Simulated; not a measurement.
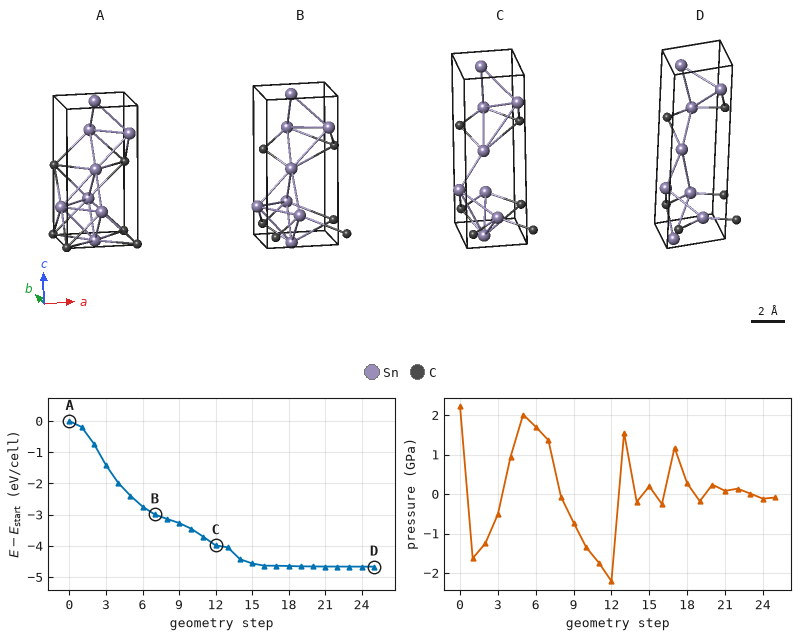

Frames of a relaxation of a crystal of Sn3C (built on the Cu3Au (L1_2)_221 type) (coarse preliminary run), marked on the history of the run. Style: ball-and-stick. Shown: the cell of the calculation, slightly off an axis.

Level of theory: DFT PBE, scalar-relativistic, plane waves, PAW. (plane-wave cutoff 420 eV; k-point mesh 6 × 6 × 4; occupations gaussian; smearing width 0.1 eV; no spin polarisation; cell and atoms relaxed; force threshold 0.015 eV/Å; at most 120 steps)

Describe the path.

Answer. The run was cut off at its time limit before the relaxation converged, so the last structure is only a point on the way. A C atom moves most relative to the cell: 1.58 Å along [2 −3 2]. By element the largest moves are C 1.58 Å, Sn 1.50 Å. The drawn cell changes as follows: a 4.418 → 3.669 Å (−17.0 %), b 4.495 → 4.786 Å (+6.5 %), c 8.721 → 10.718 Å (+22.9 %), α 89.5° → 74.5°, β 89.0° → 78.8°, γ 90.6° → 86.5°; the volume changes by +2.8 %. Some distances before and after: C–Sn 3.155 → 5.965 Å, C–Sn 3.210 → 5.785 Å, C–Sn 3.202 → 5.594 Å, C–Sn 3.048 → 5.207 Å. Among the angles between lasting bonds that change: Sn–Sn–Sn 117.7° → 59.6°, Sn–Sn–Sn 122.8° → 67.0°, Sn–Sn–Sn 119.2° → 174.8°. The space group stays P1 (No. 1). Over 25 geometry steps the energy falls by 4.664 eV per cell of the calculation. The largest force component goes from 0.64 to 0.032 eV/Å. Pressure: 2.22 GPa at the start and −0.09 GPa at the end. Cost: 16 min on 1 thread of Intel(R) Xeon(R) 6975P-C (Granite Rapids), with other jobs on the host, peak memory 0.8 GiB. From step 0 to 7: C atoms move most (1.13 Å), volume +13.5 %, energy −2.991 eV per cell of the calculation. From step 7 to 12: a Sn atom moves most (0.52 Å), volume −0.7 %, energy −0.991 eV per cell of the calculation. From step 12 to 25: a Sn atom moves most (0.86 Å), volume −8.7 %, energy −0.681 eV per cell of the calculation.
